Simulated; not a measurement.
# Calculations on BSiH6OCl

**1. Relaxation**

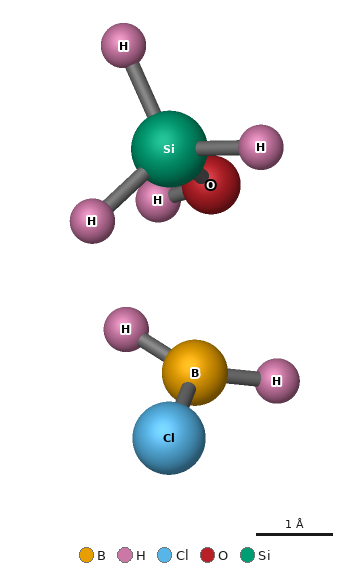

BSiH$_{6}$OCl, before the relaxation. The picture is a ball-and-stick view, seen from a free direction.

The run was meant to prepare an end point of a later path (reaction) calculation, from a guessed geometry; whether the relaxed structure still is that end point isn't judged here.

Level of theory: RKS BLYP-D4/def2-SVP.

The input:
```yaml
crystal:
  periodic: [false, false, false]
  atoms:
    - { symbol: B, position_ang: [-0.07665, -0.327637, -0.219225] }
    - { symbol: H, position_ang: [-0.490518, -0.60283, 0.873066] }
    - { symbol: Cl, position_ang: [1.571651, -0.810684, -0.617696] }
    - { symbol: H, position_ang: [-0.770914, 0.144538, -1.083196] }
    - { symbol: O, position_ang: [0.202913, 1.834666, 1.203976] }
    - { symbol: Si, position_ang: [1.731333, 2.225572, 1.839782] }
    - { symbol: H, position_ang: [2.613234, 1.0167, 1.952852] }
    - { symbol: H, position_ang: [2.318351, 3.215639, 0.888822] }
    - { symbol: H, position_ang: [1.58957, 2.847134, 3.200516] }
    - { symbol: H, position_ang: [-0.27027, 1.082201, 1.642902] }
basis:
  gaussian: { orbitals: def2-SVP }
hamiltonian:
  xc: blyp
  dispersion: d4
relax:
  f_tol: 0.03
  max_steps: 50
```

Launched with:
```bash
dft run input.yaml --threads 2 --pin off --max-ram 3072MiB --backend cpu --events-out ev --progress --plain --runs-dir out
```

Q: What does the optimiser find from here?

A: The energy falls by 0.411 eV in 10 accepted moves (11 points after the start). The largest force component goes from 0.59 to 0.023 eV/Å. The line search rejected the trial step at point 6 of the run, counted from 0. The largest move after the best rigid fit is that of Cl3, 0.67 Å. Largest moves by element: Cl 0.67 Å, H 0.59 Å, O 0.58 Å, B 0.48 Å, Si 0.32 Å. Near-neighbour distances that change, for instance: B1–O5 2.604 → 1.662 Å, Cl3–Si6 3.909 → 3.087 Å, B1–Cl3 1.763 → 1.873 Å, O5–Si6 1.701 → 1.763 Å. New bonds form, among them: B1–O5 (2.60 → 1.66 Å). Among the angles between lasting bonds that change: O5–Si6–H9 110.4° → 99.5°, Cl3–B1–H4 118.9° → 112.8°, H2–B1–H4 122.9° → 117.9°. Among other motions, groups turn about O5–Si6 by about 55°.

The structure at the end:

```xyz
10

B     0.0085    0.0449    0.0761
H    -0.3812   -0.9073    0.7274
Cl    1.7559   -0.1699   -0.5619
H    -0.7438    0.5108   -0.7576
O     0.2269    1.2580    1.1909
Si    1.7705    1.9592    1.6734
H     2.6834    0.9337    2.2433
H     2.3406    2.7352    0.5438
H     1.2953    2.8799    2.7579
H    -0.5374    1.3807    1.7885
```

After the run, drawn alike:

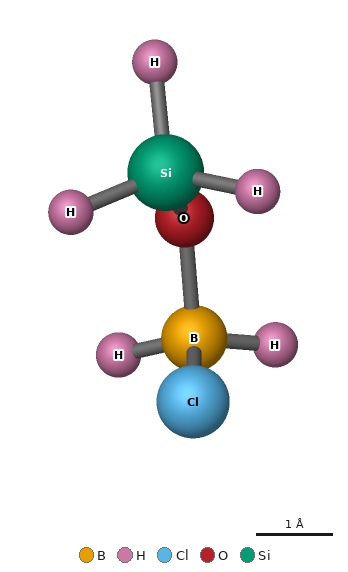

**2. Relaxation**

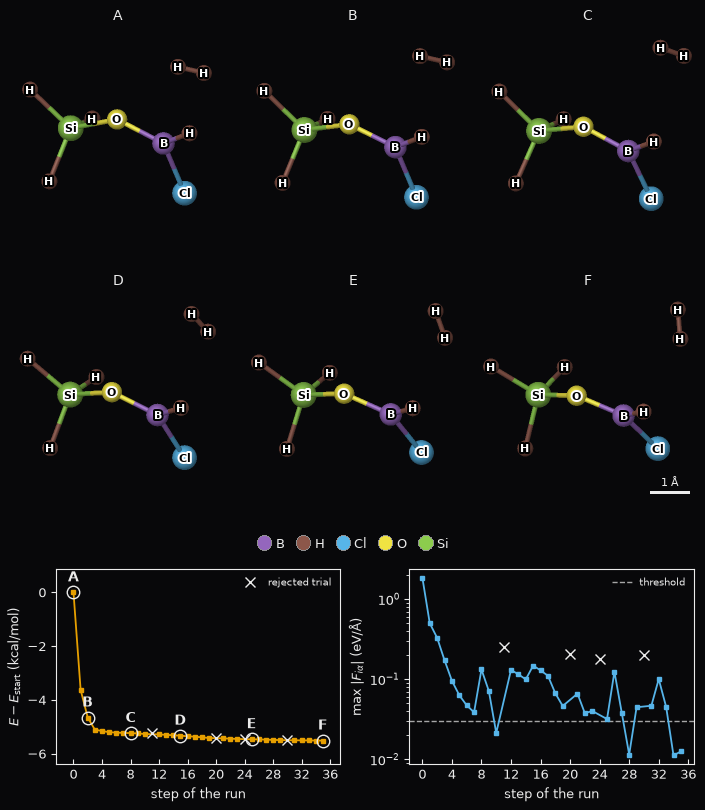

Frames of a relaxation of BSiH6OCl, marked on the history of the run. The picture is a ball-and-stick view, seen at a tilt.

The run was meant to prepare an end point of a later path (reaction) calculation, from a guessed geometry; whether the relaxed structure still is that end point isn't judged here.

All numbers below come from an electronic-structure code, RKS BLYP-D4/def2-SVP. Settings: no spin polarisation; force threshold 0.03 eV/Å; at most 50 steps.

What happens along the run?

Over 31 accepted moves (35 points after the start) the energy falls by 5.51 kcal/mol. The largest force component goes from 1.9 to 0.013 eV/Å. The line search rejected the trial steps at points 11, 20, 24, 30 of the run, counted from 0. The forces were under the threshold at step 10 (counted from 0), but the run went on from there. An H atom moves most after the best rigid fit: 1.28 Å. By element the largest moves are H 1.28 Å, O 0.50 Å, B 0.46 Å, Cl 0.30 Å, Si 0.12 Å. Some distances before and after: H–H 0.719 → 0.767 Å, B–O 1.378 → 1.346 Å, B–Cl 1.791 → 1.799 Å, O–Si 1.708 → 1.713 Å. The run took 68 s on 2 threads of Arm Neoverse V1, on a shared host, peak memory 0.15 GiB. From step 0 to 2: an H atom moves most (0.38 Å), energy −4.65 kcal/mol. From step 2 to 8: H atoms move most (0.27 Å), energy −0.58 kcal/mol. From step 8 to 15: an H atom moves most (0.35 Å), energy −0.10 kcal/mol. From step 15 to 25: an H atom moves most (0.32 Å), energy −0.13 kcal/mol. From step 25 to 35: an H atom moves most (0.35 Å), energy −0.05 kcal/mol.

Limits of the set-up: the start holds two separate molecules, 2.2 Å apart at their closest, whose relative position is a soft coordinate.

**3. Path**

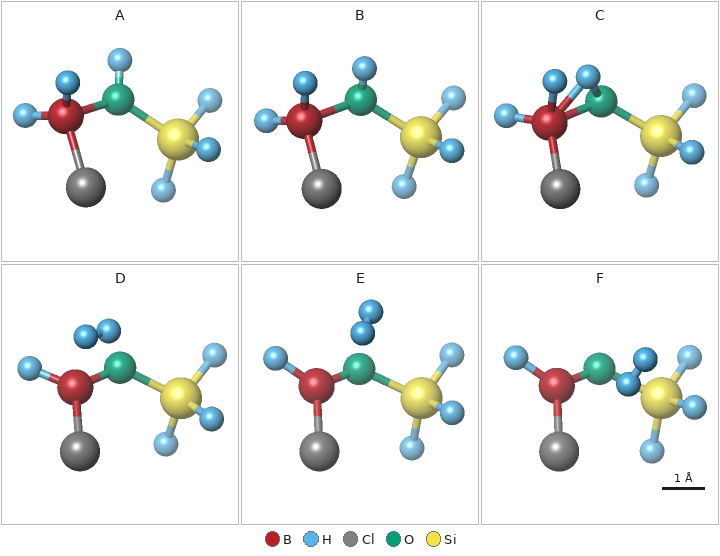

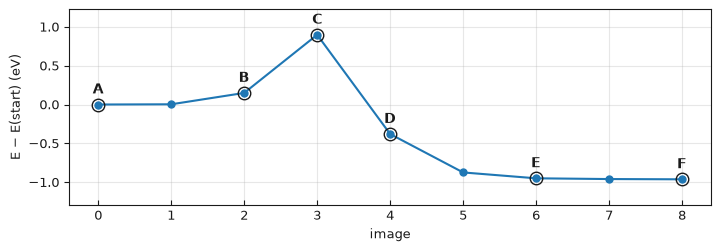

A nudged-elastic-band calculation for BSiH$_{6}$OCl. Images are numbered from 0 (start) to 8 (end). Frames A to F are images 0, 2, 3, 4, 6, 8. A ball-and-stick model, seen at a tilt.

Level of theory: RKS BLYP-D4/def2-SVP. Run with 7 movable images; climbing image; force threshold 0.03 eV/Å; iteration limit 60; starting path through a guess of the saddle point.

> Describe the mechanism and the energy profile.

Breaking: B–H (1.22 → 3.26 Å), H–O (0.98 → 3.94 Å). Forming: H–H (2.53 → 0.77 Å). Forward barrier 0.90 eV, backward barrier 1.86 eV, with image 3 at the top; the reaction energy is −0.96 eV. The band converged in 37 iterations. The largest component of the band force went from 14 to 0.022 eV/Å. The climbing image converged on the top of the path. Its vibrational analysis gives one imaginary mode (1370i cm⁻¹), as a transition state must have.

The run took 6.8 min on 2 threads of Arm Neoverse V1 (shared host), peak memory 0.13 GiB.
